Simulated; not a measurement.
# AlBiO2 (element-swapped structure): how the settings move a single-point run

How sensitive is a single-point run of AlBiO2 (element-swapped structure) to its settings? A reference run comes first, then four runs with altered input.

Program: an electronic-structure code. Level of theory: reference: DFT r2SCAN, plane waves, PAW, scalar-relativistic, no spin polarisation. These are calculated values, not measurements.

**1. Starting point**

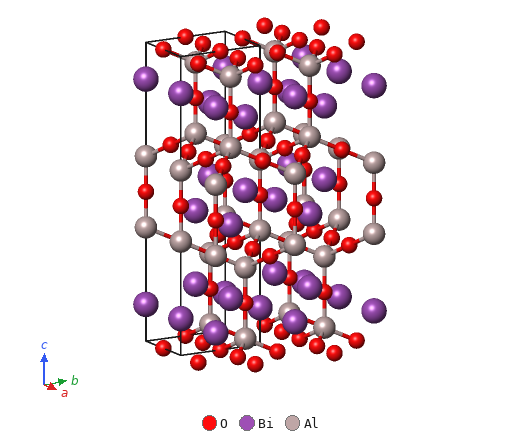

Start, viewed slightly off an axis; oxygen red, bismuth purple, aluminium light grey. 2×2×1 cells are drawn. Atoms on the faces are drawn again on the opposite ones. The cell drawn here is the conventional one.

As a file:

```
O Bi Al
1.0
     2.77616    4.80844    0.00000
    -2.77616    4.80844    0.00000
    -2.77616    1.60281    4.77091
O Bi Al
4 2 2
Direct
  0.50000 0.50000 0.00000
  0.00000 0.50000 0.00000
  0.50000 0.00000 0.00000
  0.50000 0.00000 0.50000
  0.12300 0.75400 0.36900
  0.87700 0.24600 0.63100
  0.38100 0.23800 0.14300
  0.61900 0.76200 0.85700
```

**2. Baseline**

The input, input.yaml:

```yaml
crystal:
  lattice:
    - [2.776156, 4.80844, 0.0]
    - [-2.776156, 4.80844, 0.0]
    - [-2.776156, 1.60281, 4.77091]
  atoms:
    - { symbol: O, position: [0.5, 0.5, 0.0] }
    - { symbol: O, position: [0.0, 0.5, 0.0] }
    - { symbol: O, position: [0.5, 0.0, 0.0] }
    - { symbol: O, position: [0.5, 0.0, 0.5] }
    - { symbol: Bi, position: [0.123, 0.754, 0.369] }
    - { symbol: Bi, position: [0.877, 0.246, 0.631] }
    - { symbol: Al, position: [0.381, 0.238, 0.143] }
    - { symbol: Al, position: [0.619, 0.762, 0.857] }
  symmetry: { tolerance: 0.0003 }
kpoints:
  mp_grid: { grid: [5, 5, 5], shift: [0, 0, 0] }
magnetization:
  spin_polarized: false
scf:
  occupations: { method: cold, width: 0.0711 }
hamiltonian:
  pseudopotentials: { kind: paw }
  xc: r2scan
basis:
  ecutwfc: 500
output:
  forces: true
  stress: true
  eigenvalues: true
```

The run is started by

```console
> dft run input.yaml --threads 1 --pin off --max-ram 2560MiB --backend cpu --events-out ev --progress --plain --runs-dir out
```

Standard output (excerpt; [...] marks lines left out):

```text
Warning: RAYON_NUM_THREADS=1 ignored (pool sized by the plan → 1); use --threads N
[...]
Pseudopotentials: kind: paw
Pseudopotential: O, paw, valence charge 6, recommended cutoff 500 eV (meta_gga), O.paw
Pseudopotential: Bi, paw, valence charge 15, recommended cutoff 500 eV (meta_gga), Bi.paw
Pseudopotential: Al, paw, valence charge 3, recommended cutoff 500 eV (meta_gga), Al.paw
Functional definition: r2SCAN
[...]
Crystal: 8 atoms, lattice volume = 127.374 Å³
Basis set: ecut = 500 eV, 3245 PW (Γ), exchange–correlation on 180×180×180 points (64 copies of the dense FFT grid, shifted against one another)
Bands: 38, of which v1, the nominal top of the filled ones, is band 30 counted from 1 (29 counted from 0)
Symmetry: 12 space group operations
Space group: R-3m (ITA 166), of the structure as read, at distance tolerance 1.5e-3 Å
k-points: 19 of 125
[...]
SCF iter   1: F=—  HF=-28181.542859 eV  |F-HF|=—  |Δ(HF+E_count)|=         —  Δρ=9.57e-3  dr2=1.98e-1  dr2_τ=3.90e-1  ethr=1.77e-3  ⟨swp⟩=8.1  Hψ=3529  notcnv=0  defer=9
[...]
SCF iter   9: F=-28181.695710 eV  HF=-28181.695710 eV  |F-HF|=4.58e-10  |Δ(HF+E_count)|=   1.57e-8  S|Δr|=    0.00e0  Δρ=2.26e-6  dr2=7.71e-9  dr2_τ=4.42e-10  ethr=1.67e-10  ⟨swp⟩=12.1  Hψ=3360  notcnv=0
[...]
SCF converged after 9 iterations
Stability not checked: this state was not tested for a lower state beside it, because cold or Methfessel-Paxton smearing, or corrected tetrahedra, fill the levels in a way that the test cannot read (fill_not_monotonic; see scf.lower_state_search)
Free energy (F): -28181.695710 eV
[...]
E sigma→0 (E₀):  -28181.695334 eV
Entropy (-TS):   -0.001127 eV (-0.141 meV/atom)
Fermi energy:    7.917981 eV
[...]
--- Forces (eV/Å), atoms counted from 1 ---
  atom   1  O      0.00000000     0.00000000     0.00000000
  atom   2  O     -0.00000000     0.00000000    -0.00000000
  atom   3  O      0.00000000     0.00000000     0.00000000
  atom   4  O      0.00000000    -0.00000000     0.00000000
  atom   5  Bi    -0.00000000    -0.00000006     0.16755417
  atom   6  Bi     0.00000000     0.00000006    -0.16755417
  atom   7  Al     0.00000000     0.00000064    -1.81841893
  atom   8  Al    -0.00000000    -0.00000064     1.81841893
[...]
--- Stress (GPa, compression-positive) ---
       -0.839292       0.000000       0.000000
       -0.000000      -0.839292       0.000001
        0.000000       0.000001      -4.855894
  P = ⅓ Tr σ = -2.1782 GPa (-21.782 kbar)
--- Band table (eV; the first three rows and the last of 19) ---
[...]
```

It took 13 s on 1 thread of an Arm CPU, shared host; peak memory 0.81 GiB.

**3. Changed: mp_grid.grid [2, 2, 2], ecutrho_ratio 8**

input.yaml: that of step 2 with these lines changed.

```diff
@@ -16,3 +16,3 @@
 kpoints:
-  mp_grid: { grid: [5, 5, 5], shift: [0, 0, 0] }
+  mp_grid: { grid: [2, 2, 2], shift: [0, 0, 0] }
 magnetization:
@@ -26,2 +26,3 @@
   ecutwfc: 500
+  ecutrho_ratio: 8
 output:
```

The run is started by

```console
> dft run input.yaml --threads 1 --pin off --max-ram 2560MiB --backend cpu --events-out ev --progress --plain --runs-dir out
```

Standard output (excerpt; [...] marks lines left out):

```text
Warning: RAYON_NUM_THREADS=1 ignored (pool sized by the plan → 1); use --threads N
[...]
[... 5 set-up lines as earlier in the session ...]
[...]
Crystal: 8 atoms, lattice volume = 127.374 Å³
Basis set: ecut = 500 eV, 3245 PW (Γ), exchange–correlation on 240×240×240 points (64 copies of the dense FFT grid, shifted against one another)
Bands: 38, of which v1, the nominal top of the filled ones, is band 30 counted from 1 (29 counted from 0)
[... 2 set-up lines as earlier in the session ...]
k-points: 4 of 8
[...]
Free energy (F): -28181.340924 eV
[...]
E sigma→0 (E₀):  -28181.336295 eV
Entropy (-TS):   -0.013885 eV (-1.736 meV/atom)
Fermi energy:    7.911660 eV
[...]
--- Forces (eV/Å), atoms counted from 1 ---
  atom   1  O     -0.00000000     0.00000000    -0.00000000
  atom   2  O      0.00000000     0.00000000     0.00000000
  atom   3  O      0.00000000     0.00000000     0.00000000
  atom   4  O      0.00000000     0.00000000     0.00000000
  atom   5  Bi    -0.00000000    -0.00000019     0.54660618
  atom   6  Bi     0.00000000     0.00000019    -0.54660618
  atom   7  Al     0.00000000     0.00000065    -1.84934420
  atom   8  Al    -0.00000000    -0.00000065     1.84934420
[...]
--- Stress (GPa, compression-positive) ---
       -0.808276      -0.000000       0.000000
       -0.000000      -0.808276       0.000000
       -0.000000       0.000000      -2.148631
  P = ⅓ Tr σ = -1.2551 GPa (-12.551 kbar)
--- Band table (eV) ---
[...]
```

Wall time 10 s (1 thread of an Arm CPU, shared host); peak memory 1.3 GiB.

Changing the k-point mesh and numerical grids moves the energy by +44.3 meV/atom, and the pressure goes from -2.2 to -1.3 GPa and the largest force goes from 1.82 to 1.85 eV/Å. Of the settings changed, the mesh is the one that moves energies this far. The variant is not converged in its settings.

**4. Variant: ecutwfc 300 eV**

input.yaml: that of step 2 with these lines changed.

```diff
@@ -25,3 +25,3 @@
 basis:
-  ecutwfc: 500
+  ecutwfc: "300 eV"
 output:
```

The run is started by

```console
> dft run input.yaml --threads 1 --pin off --max-ram 2560MiB --backend cpu --events-out ev --progress --plain --runs-dir out
```

Standard output (excerpt; [...] marks lines left out):

```text
Warning: basis.ecutwfc = 300 eV is below the records' recommended 500 eV, and the density's cutoff is lower with it unless basis.ecutrho_ratio is high enough to keep the records' density cutoff: compare with a run at a higher cutoff
Warning: RAYON_NUM_THREADS=1 ignored (pool sized by the plan → 1); use --threads N
[...]
[... 5 set-up lines as earlier in the session ...]
[...]
Crystal: 8 atoms, lattice volume = 127.374 Å³
Basis set: ecut = 300 eV, 1495 PW (Γ), exchange–correlation on 128×128×144 points (64 copies of the dense FFT grid, shifted against one another)
Bands: 38, of which v1, the nominal top of the filled ones, is band 30 counted from 1 (29 counted from 0)
[... 1 set-up line as earlier in the session ...]
[...]
SCF converged after 9 iterations
Stability not checked: this state was not tested for a lower state beside it, because cold or Methfessel-Paxton smearing, or corrected tetrahedra, fill the levels in a way that the test cannot read (fill_not_monotonic; see scf.lower_state_search)
Free energy (F): -28179.842024 eV
[...]
E sigma→0 (E₀):  -28179.841801 eV
Entropy (-TS):   -0.000668 eV (-0.083 meV/atom)
Fermi energy:    7.930460 eV
[...]
--- Forces (eV/Å), atoms counted from 1 ---
  atom   1  O     -0.00000000     0.00000000     0.00000000
  atom   2  O      0.00000000     0.00000000    -0.00000000
  atom   3  O      0.00000000     0.00000000     0.00000000
  atom   4  O     -0.00000000     0.00000000     0.00000000
  atom   5  Bi    -0.00000000    -0.00000006     0.16331696
  atom   6  Bi     0.00000000     0.00000006    -0.16331696
  atom   7  Al     0.00000000     0.00000064    -1.83036371
  atom   8  Al    -0.00000000    -0.00000064     1.83036371
[...]
--- Stress (GPa, compression-positive) ---
       -0.668237      -0.000000       0.000000
       -0.000000      -0.668237       0.000001
        0.000000       0.000001      -4.406722
  P = ⅓ Tr σ = -1.9144 GPa (-19.144 kbar)
--- Band table (eV; the first three rows and the last of 19) ---
[...]
```

Wall time 8.5 s (1 thread of an Arm CPU, shared host); peak memory 0.5 GiB.

Changing the cutoff moves the energy by +231.7 meV/atom. The lower cutoff gives the higher energy: the smaller basis describes the state less well. The log warns that the cutoff is under what these potentials recommend, so the shift is basis error. Cost: 8.5 s against 13 s. These settings are too coarse to quote as the system's properties.

**5. Changing settings: mp_grid.grid [6, 6, 6], mp_grid.shift [0.5, 0.5, 0.5]**

input.yaml: that of step 2 with these lines changed.

```diff
@@ -16,3 +16,3 @@
 kpoints:
-  mp_grid: { grid: [5, 5, 5], shift: [0, 0, 0] }
+  mp_grid: { grid: [6, 6, 6], shift: [0.5, 0.5, 0.5] }
 magnetization:
```

The run is started by

```console
> dft run input.yaml --threads 1 --pin off --max-ram 2560MiB --backend cpu --events-out ev --progress --plain --runs-dir out
```

Standard output (excerpt; [...] marks lines left out):

```text
Warning: crystal.symmetry: narrowed to the stabiliser of the k-point mesh — unitary ops 12 → 4; excluded 8 operations that carry a point of the 6×6×6 mesh (shift [0.5, 0.5, 0.5]) off the mesh (the run samples exactly the mesh kpoints.mp_grid names, as under crystal.symmetry.detect: false, [...]
Warning: RAYON_NUM_THREADS=1 ignored (pool sized by the plan → 1); use --threads N
[...]
[... 5 set-up lines as earlier in the session ...]
[...]
Crystal: 8 atoms, lattice volume = 127.374 Å³
Basis set: ecut = 500 eV, 3245 PW (Γ), exchange–correlation on 180×180×180 points (64 copies of the dense FFT grid, shifted against one another)
Bands: 38, of which v1, the nominal top of the filled ones, is band 30 counted from 1 (29 counted from 0)
Symmetry: 4 space group operations
[...]
Free energy (F): -28181.677974 eV
[...]
E sigma→0 (E₀):  -28181.678436 eV
Entropy (-TS):   0.001387 eV (0.173 meV/atom)
Fermi energy:    7.897773 eV
Step filling:    the computed levels leave a gap of 0.0019 eV = 0.0 smearing widths at the electron count; against every level under it full and every level over it empty, smearing changes F+E_penalty+E_count by +0.611 meV and its σ→0 estimate by +0.148 meV
[...]
--- Forces (eV/Å), atoms counted from 1 ---
  atom   1  O      0.00000000     0.00000000     0.00000000
  atom   2  O      0.00000000     0.00000000     0.00000000
  atom   3  O      0.00000000     0.00000000    -0.00000000
  atom   4  O      0.00000000    -0.00000000     0.00000000
  atom   5  Bi     0.00000000    -0.02877356     0.23330652
  atom   6  Bi     0.00000000     0.02877356    -0.23330652
  atom   7  Al    -0.00000000    -0.01067210    -1.79996972
  atom   8  Al     0.00000000     0.01067210     1.79996972
[...]
--- Stress (GPa, compression-positive) ---
       -0.872324       0.000000       0.000000
        0.000000      -0.898371       0.046043
        0.000000       0.046069      -4.672705
  P = ⅓ Tr σ = -2.1478 GPa (-21.478 kbar)
--- Band table (eV; the first three rows and the last of 66) ---
[...]
```

Wall time 39 s (1 thread of an Arm CPU, shared host); peak memory 0.93 GiB.

Changing the k-point mesh moves the energy by +2.2 meV/atom. The energy is not variational in the mesh, so the sign tells nothing. Cost: 39 s against 13 s.

**6. Variant: occupations.width 0.2**

input.yaml: that of step 2 with these lines changed.

```diff
@@ -20,3 +20,3 @@
 scf:
-  occupations: { method: cold, width: 0.0711 }
+  occupations: { method: cold, width: 0.2 }
 hamiltonian:
```

The run is started by

```console
> dft run input.yaml --threads 1 --pin off --max-ram 2560MiB --backend cpu --events-out ev --progress --plain --runs-dir out
```

Standard output (excerpt; [...] marks lines left out):

```text
Warning: RAYON_NUM_THREADS=1 ignored (pool sized by the plan → 1); use --threads N
[...]
[... 5 set-up lines as earlier in the session ...]
[...]
Crystal: 8 atoms, lattice volume = 127.374 Å³
Basis set: ecut = 500 eV, 3245 PW (Γ), exchange–correlation on 180×180×180 points (64 copies of the dense FFT grid, shifted against one another)
Bands: 38, of which v1, the nominal top of the filled ones, is band 30 counted from 1 (29 counted from 0)
[... 2 set-up lines as earlier in the session ...]
k-points: 19 of 125
[...]
Free energy (F): -28181.691370 eV
[...]
E sigma→0 (E₀):  -28181.693916 eV
Entropy (-TS):   0.007638 eV (0.955 meV/atom)
Fermi energy:    7.929552 eV
[...]
--- Forces (eV/Å), atoms counted from 1 ---
  atom   1  O     -0.00000000    -0.00000000     0.00000000
  atom   2  O     -0.00000000    -0.00000000     0.00000000
  atom   3  O     -0.00000000    -0.00000000     0.00000000
  atom   4  O     -0.00000000    -0.00000000     0.00000000
  atom   5  Bi    -0.00000000    -0.00000006     0.16490764
  atom   6  Bi    -0.00000000     0.00000006    -0.16490764
  atom   7  Al     0.00000000     0.00000064    -1.82519451
  atom   8  Al    -0.00000000    -0.00000064     1.82519451
[...]
--- Stress (GPa, compression-positive) ---
       -0.867967      -0.000000       0.000000
       -0.000000      -0.867967       0.000001
       -0.000000       0.000001      -4.830445
  P = ⅓ Tr σ = -2.1888 GPa (-21.888 kbar)
--- Band table (eV; the first three rows and the last of 19) ---
[...]
```

Run time: 12 s. Hardware: 1 thread of an Arm CPU, shared host; peak memory 0.8 GiB.

Changing the smearing leaves the energy as it was (+0.2 meV/atom).

**7. Comparison**

```csv
run,ending,energy change,pressure (GPa),gap (eV),force (eV/Å),cycles,time
reference,converged,0,-2.2,0.00,1.82,9,13 s
"1: mp_grid.grid [2, 2, 2], ecutrho_ratio 8",converged,+44.3 meV/atom,-1.3,0.00,1.85,9,10 s
2: ecutwfc 300 eV,converged,+231.7 meV/atom,-1.9,0.00,1.83,9,8.5 s
"3: mp_grid.grid [6, 6, 6], mp_grid.shift [0.5, 0.5, 0.5]",converged,+2.2 meV/atom,-2.1,0.00,1.80,9,39 s
4: occupations.width 0.2,converged,+0.2 meV/atom (σ→0),-2.2,0.00,1.83,9,12 s
```

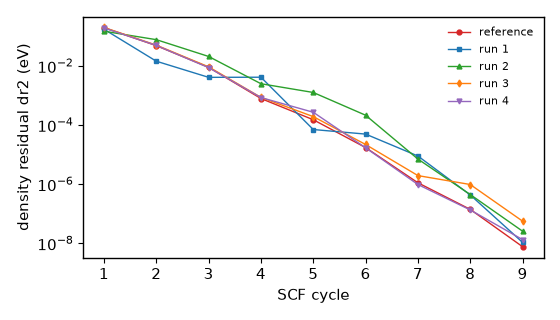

Residual by cycle in the longest SCF loop of each run; runs are numbered as in the table.

Semilocal functionals close small gaps, so the missing gap need not be the real solid's. Run 2 ran under the cutoff that the potentials recommend, as the log warns, so basis error is mixed into its values. Of the variants the dearest is «mp_grid.grid [6, 6, 6], mp_grid.shift [0.5, 0.5, 0.5]» (39 s), the cheapest «ecutwfc 300 eV» (8.5 s), on a shared host.

The reference has limits of its own: its mesh is coarse for a cell with so small a gap or none; the cell is far from equilibrium (forces up to 1.8 eV/Å), so its values aren't those of the relaxed material; the structure is made up and not relaxed.
